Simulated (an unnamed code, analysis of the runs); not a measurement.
# Scatterers in a linear Ti chain, part 6 of 6

Which defect blocks the current most, and in which spin?

unnamed code; DFT PBE, plane waves, PAW; relaxation of a chain's period (the session's first sound run).

So far, conductance of the junction (G₀): step 4 (transmission between the leads, 12 atoms, defect one atom moved sideways, not …) 1.88; step 7 (transmission between the leads, 13 atoms, defect H placed at the side, bridge …) 0.608; step 10 (transmission between the leads, 12 atoms, defect one Ti replaced by Rh) 0.930.

## (11) Landauer integrals, 12 atoms (run 2)

This step: Landauer integrals over the computed T(E), interpolated linearly between its energies (analysis of the runs above).

Numbers from this step:

* conductance at 300 K, interpolated from T(E): 0.9281 G₀
* thermopower at 300 K: -3.534 μV/K
* Lorenz number over L0: 1.009
* spin polarisation of the transmission: 22.21 %

T(E) held rigid; rough near sharp steps of T(E). Table of conductance at 300 K by shift of the leads' level:

```tsv
shift of the leads' level (eV)	conductance at 300 K (G₀)
-1.6	0.0735
-1.4	0.390
-1.2	0.657
-1.0	1.28
-0.8	1.50
-0.6	0.949
-0.4	1.19
-0.2	0.968
0.0	0.928
0.2	1.06
0.4	1.41
0.6	2.65
0.8	2.76
1.0	1.42
1.2	1.11
1.4	1.65
1.6	1.75
```

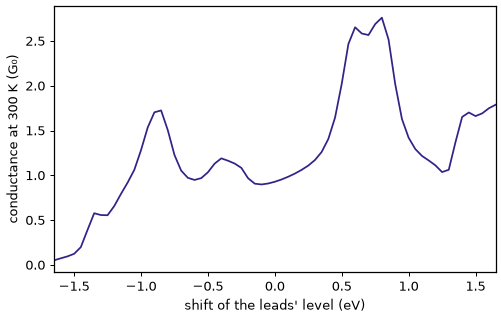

Conductance at 300 K against shift of the leads' level.

T(E) held rigid; rough near sharp steps of T(E). Table of thermopower at 300 K by shift of the leads' level:

```tsv
shift of the leads' level (eV)	thermopower at 300 K (μV/K)
-1.6	-44.4
-1.4	-77.1
-1.2	-26.9
-1.0	-27.6
-0.8	25.1
-0.6	0.360
-0.4	-1.91
-0.2	13.7
0.0	-3.53
0.2	-6.18
0.4	-19.9
0.6	-2.48
0.8	4.19
1.0	17.3
1.2	8.06
1.4	-14.4
1.6	-4.04
```

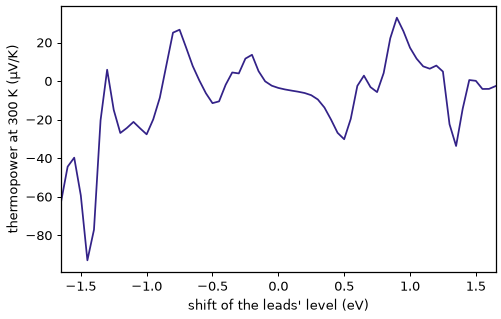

Thermopower at 300 K against shift of the leads' level.

The two levels move by half the bias each and T(E) is held rigid. Current from the zero-bias T(E) against bias:

```tsv
bias (V)	current from the zero-bias T(E) (μA)
0.000	0
0.100	7.20
0.200	14.4
0.300	21.8
0.400	29.4
0.500	37.6
0.600	46.3
0.700	55.5
0.800	65.2
0.900	75.6
1.000	86.8
1.100	99.4
1.200	113
1.300	127
1.400	141
1.500	155
1.600	171
1.700	188
1.800	203
1.900	217
2.000	228
```

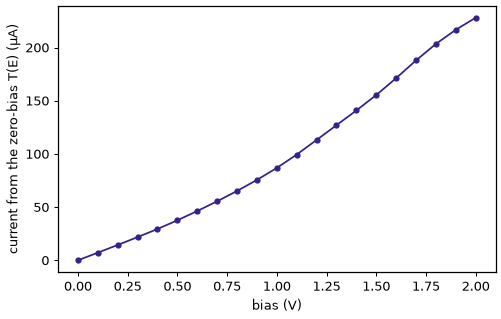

Current from the zero-bias T(E) against bias.

The thermopower is -3.53 μV/K. The Lorenz ratio is 1.01, where the Wiedemann-Franz law gives 1. Moving the level by up to 0.1 eV either way gives -4.9 to -0.12 μV/K.

## (12) A varied input

This step: DFT PBEsol, plane waves, PAW; transmission of a junction in a chain; changed: hamiltonian.xc = "pbesol", kpoints.mp_grid.grid = [1, 1, 6] (unnamed code).

System of this step: linear Ti chain, one atom moved sideways, not relaxed. The cell holds 12 atoms: 12 Ti. Cell: a = 7.500 Å, b = 7.500 Å, c = 31.569 Å, α = 90.0°, β = 90.0°, γ = 90.0°. Regions: held atoms, 8 atoms (8 Ti); free atoms, 4 atoms (4 Ti). Vacuum lies along a and b. The structure's axis is c.

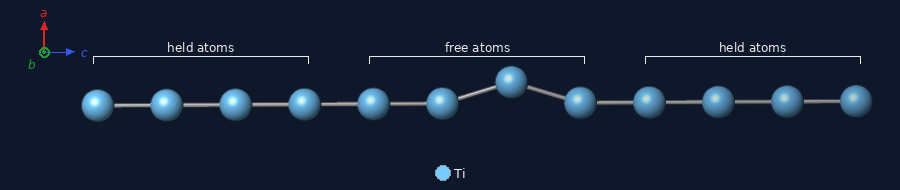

The cell of this step (titanium blue).

The atoms of the transmission run (one atom moved sideways, not relaxed) are kept and the input is varied, to see whether the result depends on it. The ELF is not written this time.

input.yaml

```yaml
crystal:
  lattice:
    - [7.5, 0.0, 0.0]
    - [0.0, 7.5, 0.0]
    - [0.0, 0.0, 31.5688978395]
  atoms:
    - { symbol: Ti, position: [0.5, 0.5, 0.0], spin: 1.94 }
    - { symbol: Ti, position: [0.5, 0.5, 0.083333333], spin: 1.94 }
    - { symbol: Ti, position: [0.5, 0.5, 0.166666667], spin: 1.94 }
    - { symbol: Ti, position: [0.5, 0.5, 0.25], spin: 1.94 }
    - { symbol: Ti, position: [0.5, 0.5, 0.333333333], spin: 1.94 }
    - { symbol: Ti, position: [0.5, 0.5, 0.416666667], spin: 1.94 }
    - { symbol: Ti, position: [0.606666667, 0.5, 0.5], spin: 1.94 }
    - { symbol: Ti, position: [0.5, 0.5, 0.583333333], spin: 1.94 }
    - { symbol: Ti, position: [0.5, 0.5, 0.666666667], spin: 1.94 }
    - { symbol: Ti, position: [0.5, 0.5, 0.75], spin: 1.94 }
    - { symbol: Ti, position: [0.5, 0.5, 0.833333333], spin: 1.94 }
    - { symbol: Ti, position: [0.5, 0.5, 0.916666667], spin: 1.94 }
magnetization:
  spin_polarized: true
kpoints:
  mp_grid: { grid: [1, 1, 6] }
scf:
  occupations: { method: fermi_dirac, width: 0.05 }
hamiltonian:
  xc: pbesol
output:
  transmission:
    e_range: [-2, 2]
    de: 0.035
    kmesh: [1, 1]
    reduced_basis: true
    leads: [[11, 0]]
  dos: { projected: true, e_range: [-4, 3] }
  write_potential: true
  write_density: true
  volumetric_format: npy
```

Started as:

```bash
> dft run input.yaml --threads 4 --pin off --max-ram 8192MiB --backend cpu --events-out ev --progress --plain --runs-dir out
```

Numbers of over 12 decimals in the logs are rounded to 6 here.

What it wrote:

```text
[...]
Crystal: 12 atoms, lattice volume = 1775.751 Å³
Basis set: ecut = 420 eV, 34681 PW (Γ)
Bands: 101, of which v1, the nominal top of the filled ones, is band 72 counted from 1 (71 counted from 0)
Symmetry: 4 space group operations
[...]
k-points: 4 of 6
[...]
Starting moments: Σ|m| = 23.28 μB on 12 of 12 sites
[...]
SCF iter   1: F=—  HF=-29632.784332 eV  |F-HF|=—  |Δ(HF+E_count)|=         —  Δρ=1.76e-2 (↑1.76e-2 ↓6.67e-3)  dr2=1.88e1  dr2_m=1.02e0  M=30.890 μB ∫|m|=30.890 μB  β_m=0.30  ethr=3.10e-3  ⟨swp⟩=8.4  Hψ=3489  notcnv=0
[...]
SCF iter  24: F=-29639.015883 eV  HF=-29639.015883 eV  |F-HF|=2.80e-8  |Δ(HF+E_count)|=   2.42e-9  Δρ=6.91e-7 (↑6.91e-7 ↓9.07e-8)  dr2=3.10e-8  dr2_m=1.92e-9  M=36.194 μB ∫|m|=36.194 μB  ethr=1.50e-11  ⟨swp⟩=8.9  Hψ=3508  notcnv=0
SCF 1 converged in 24 iterations: F = -29639.015883 eV  dr2 = 3.10e-8
[...]
transmission: 80 of 480 steps passed
transmission: 120 of 480 steps passed
[...]
transmission: 480 of 480 steps passed
Bands: 118, of which v1, the nominal top of the filled ones, is band 72 counted from 1 (71 counted from 0)
Symmetry: 2 space group operations
[...]
SCF iter   4: F=—  HF=-29639.007810 eV  |F-HF|=—  |Δ(HF+E_count)|=   9.05e-4  Δρ=2.37e-4 (↑2.37e-4 ↓2.78e-5)  dr2=7.48e-3  dr2_m=2.16e-4  M=36.194 μB ∫|m|=36.194 μB  ethr=6.94e-7  ⟨swp⟩=1.0  Hψ=2575  notcnv=0
[...]
SCF converged after 24 iterations
Magnetization: 36.1939 μB (90.0969 up, 53.9031 down)
Absolute magnetization: 36.1939 μB (∫|ρ↑−ρ↓|)
[...]
Per-site moments (μB) at R_I (Å): [(1.937563, 1.085181), (1.935531, 1.085181), (1.935013, 1.085181), (1.936939, 1.085181), (1.930775, 1.085181), (1.922026, 1.085181), (2.002772, 1.134248), (1.922026, 1.085181), (1.930775, 1.085181), (1.936939, 1.085181), (1.935013, 1.085181), (1.935531, 1.085181)]
Free energy (F): -29639.015883 eV
[...]
Internal energy: -29638.806310 eV  (E = F + TS)
E sigma→0 (E₀):  -29638.911097 eV
Entropy (-TS):   -0.209573 eV (-17.464 meV/atom)
Fermi energy:    -1.314004 eV
[...]
--- Band table (eV; the first three rows and the last of 8) ---
  k-point 0 ↑: bands = [... 68 lower, -2.0893, -2.0542, -1.9054, -1.8855, -1.8293, -1.8156, -1.7220, -1.6743, ... 42 higher]
  k-point 1 ↑: bands = [... 68 lower, -2.1514, -1.9864, -1.9762, -1.9118, -1.8301, -1.8133, -1.7428, -1.7143, ... 42 higher]
  k-point 2 ↑: bands = [... 68 lower, -2.1307, -2.0525, -2.0443, -1.9623, -1.8989, -1.7336, -1.7334, -1.7140, ... 42 higher]
  k-point 3 ↓: bands = [... 68 lower, -0.3542, -0.2939, -0.2748, -0.2465, -0.0288, 0.0014, 0.0240, 0.0465, ... 42 higher]
--- Transmission ---
  basis      : 497 plane waves across, 40 finite elements along
  points     : 1, standing for a mesh of 1 x 1
[...]
filled         : 26.7 meV under the level at which it is neutral
    channels       : 6.000000e0 up, 1.000000e0 down
[...]
junction   : crystal 0 to crystal 0, 0.62 to 29.56 Å
    transmission   : 2.637744e0 up, 9.996482e-1 down
[...]
conductance    : 2.5611e14 S/m² at 300 K (2.5621e14 on every other energy)
[...]
resistance     : 5.1354e-6 Ω µm² beyond half of each lead's own
```

Wall time 6.3 min (4 threads of Intel Xeon Platinum 8488C (Sapphire Rapids), shared host); peak memory 5.2 GiB; 23 min of CPU time.

Numbers from this step:

- energy at zero smearing: -29638.9111 eV
- total moment: 36.19 μB
- absolute moment: 36.19 μB
- transmission at the energy nearest the Fermi level, spin up: 2.638
- transmission at the energy nearest the Fermi level, spin down: 0.9996
- step of the lead's Hamiltonian: 7.4 meV
- conductance of the junction: 1.859 G₀

Transmission against energy, zero at the Fermi level:

```tsv
energy (eV)	spin up	spin down
-2.000	0.998	0
-1.790	0.999	0
-1.615	1.000	0.872
-1.405	1.15	0.968
-1.195	2.09	0.995
-0.985	3.13	1.000
-0.810	3.63	0.998
-0.600	3.89	0.997
-0.495	3.93	0.997
-0.390	3.06	0.997
-0.355	3.87	0.998
-0.215	4.68	0.999
-0.005	2.64	1.000
0.205	3.26	1
0.310	4.25	1.000
0.415	3.62	1.000
0.590	2.57	2.33
0.800	2.00	3.05
1.010	0.133	3.65
1.185	0.103	3.83
1.360	0.00385	4.67
1.395	0.0157	4.64
1.605	0.189	4.70
1.640	0.232	4.91
1.815	1.50	3.19
```

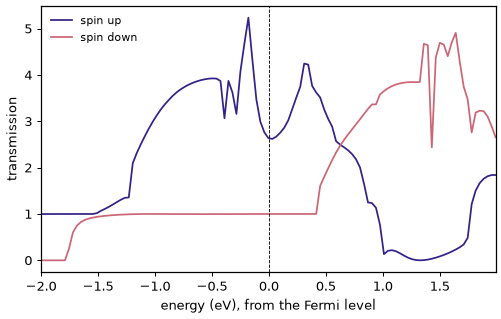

Transmission, plotted against energy.

Open channels of the lead against energy, zero at the Fermi level:

```tsv
energy (eV)	spin up	spin down
-2.0000	1	0
-1.7550	1	1
-1.5100	3	1
-1.2650	3	1
-0.9850	4	1
-0.7400	4	1
-0.4950	4	1
-0.2500	6	1
-0.0050	6	1
0.2400	6	1
0.4850	5	4
0.7650	4	4
1.0100	1	4
1.2550	1	5
1.5000	1	5
1.7450	2	6
```

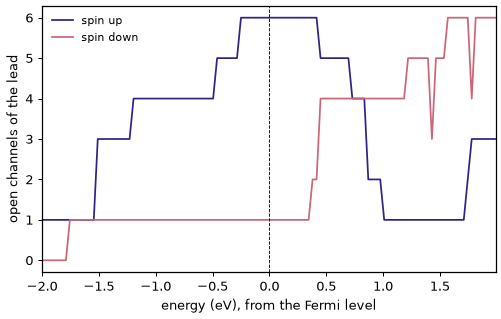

Open channels of the lead against energy.

It took 6.3 min against 4.7 min for the run it varies, and the conductance is 1.86 G₀ against 1.88 G₀.

The two runs compared:

```tsv
quantity	this run	the run it varies	difference
total moment (μB)	36.194	35.915	0.279
absolute moment (μB)	36.194	35.915	0.279
transmission at the energy nearest the Fermi level, spin up	2.6377	2.7711	-0.133
transmission at the energy nearest the Fermi level, spin down	0.99965	0.99975	-9.7e-5
conductance of the junction (G₀)	1.8593	1.8839	-0.0245
```

## (13) Summary of results

| Item | Value |
| --- | --- |
| conductance of the perfect wire | 3.50 G₀ |
| conductance, one atom moved sideways, not relaxed | 1.88 G₀ |
| thermopower, one atom moved sideways, not relaxed | -4.41 μV/K |
| spin polarisation of T at the Fermi level, one atom moved sideways, not relaxed | 47.1 % |
| conductance, H placed at the side, bridge site | 0.608 G₀ |
| thermopower, H placed at the side, bridge site | -2.34 μV/K |
| spin polarisation of T at the Fermi level, H placed at the side, bridge site | 56.8 % |
| conductance, one Ti replaced by Rh | 0.930 G₀ |
| thermopower, one Ti replaced by Rh | -3.53 μV/K |
| spin polarisation of T at the Fermi level, one Ti replaced by Rh | 22.2 % |

The lowest conductance comes with H placed at the side, bridge site (0.608 G₀) and the highest with one atom moved sideways, not relaxed (1.88 G₀). With one atom moved sideways, not relaxed, 55 % of the conductance of that run's own lead (3.45 G₀) is left. With H placed at the side, bridge site, 18 % of the conductance of that run's own lead (3.47 G₀) is left, so it blocks most of the current. With one Ti replaced by Rh, 27 % of the conductance of that run's own lead (3.44 G₀) is left. Transport is coherent and elastic here: the atoms are frozen, so scattering by vibrations plays no part. With H placed at the side, bridge site several atoms of the wire itself moved far in the relaxation, so the changed stretch between the held leads may scatter as well as the defect. Adsorbates are named by the site where they were placed; the distances after each relaxation show where they ended. The free region is short: held atoms still bear up to 0.7 eV/Å after a relaxation, and in that cell it isn't centred on the defect. No search over magnetic orders was made; another may lie lower. In 2 runs the program finds the step of the lead's Hamiltonian too large, so longer leads may change the transmission. For the perfect chain only parallel moments were started; its antiparallel and spiral orders were not tested. The program marked the mesh across the current as unconverged: one point across may be too few, as where atoms come near their images or a face has no vacuum. The lead's cell of one atom keeps the chain straight and evenly spaced; a zigzag or dimerised form may lie lower.

[Logs are printed without paths, hosts, clocks, repeated set-up lines and the standing remarks that a program may print on its own settings, such as how far it seeks lower states.]

[Hosts, paths, dates, database ids (printed as entryN), source tags and the programs' standing remarks are cut or masked in the printed files.]
